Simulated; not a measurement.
# A thicker film of BaO (110) from five thinner ones

In a field along its normal an insulating film takes a dipole p. Written as a length, p/(ε₀AE), it should grow by 1 − 1/ε for each ångström added.

Set-up. Plane waves with PAW datasets (the program's set soft_2), PBE; rocksalt films relaxed at a bulk in-plane lattice constant near the measured one, then held in weak fields of both signs with a dipole correction (A is the cell's area, E the outer field).

| run | distance between the outer atoms (Å) | p/(ε₀AE) (Å) |
| --- | --- | --- |
| 5 units | 7.749 | 8.675 |
| 6 units | 9.914 | 10.086 |
| 8 units | 13.865 | 13.103 |
| 9 units | 15.762 | 14.625 |
| 12 units | 21.771 | 19.136 |
| 16 units | 29.677 | ? |

Q: Estimate the withheld value from the rows shown.

A least-squares line through the 5 rows shown has slope 0.7522 and intercept 2.7355; no row lies more than 0.111 Å off it. That slope means ε = 1/(1 − 0.7522) = 4.04. At 29.677 it gives 0.7522 × 29.677 + 2.7355 = 25.059 Å, beyond the rows fitted. Rounding and scatter of the rows alone allow about ±0.251 Å there.

The run itself gives 25.162 Å: a miss of +0.103 Å, or 0.4 % of the value. The length is met to within 1 %, though ε is more sensitive than the length: the two thickest films give ε = 4.21.

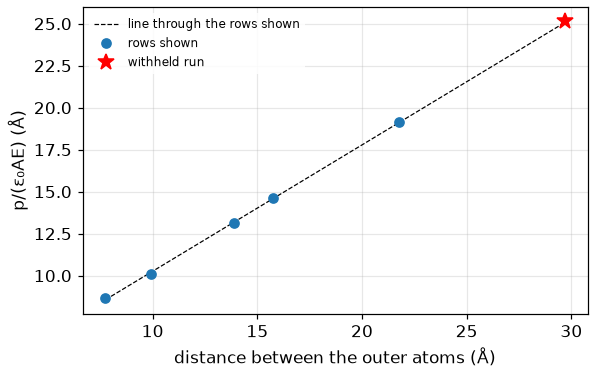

The fit and the withheld run.

Caveats: This is the electronic response alone. A unit is one step of the cut along the normal (a plane, a pair of planes or a cell), and the layers relax along it, away from their bulk spacing where the functional's lattice constant differs from the one held.

Measured cost of this study's runs, whether or not they are used above (BaO), all on 16 threads of Arm Neoverse V1, shared host:

| run | level | atoms | k-mesh | cutoff | runs | wall time |
| --- | --- | --- | --- | --- | --- | --- |
| relaxation of atoms | PBE | 10 to 32 | 8×6×1 | 420 eV | 12 | 29 s to 5.4 min each |
| SCF | PBE | 10 to 32 | 8×6×1 | 420 eV | 17 | 8.9 to 93 s each |
| SCF and DOS | PBE | 32 | 8×6×1 | 420 eV | 1 | 86 s |
| SCF and bands | PBE | 2 | 10×10×10 | 420 eV | 1 | 0.69 s |
| align-bands (post-processing) | PBE | 32 | – | – | 2 | 0.07 to 0.09 s each |
| SCF | HSE06 | 2 | 6×6×6 | 420 eV | 1 | 2.8 s |
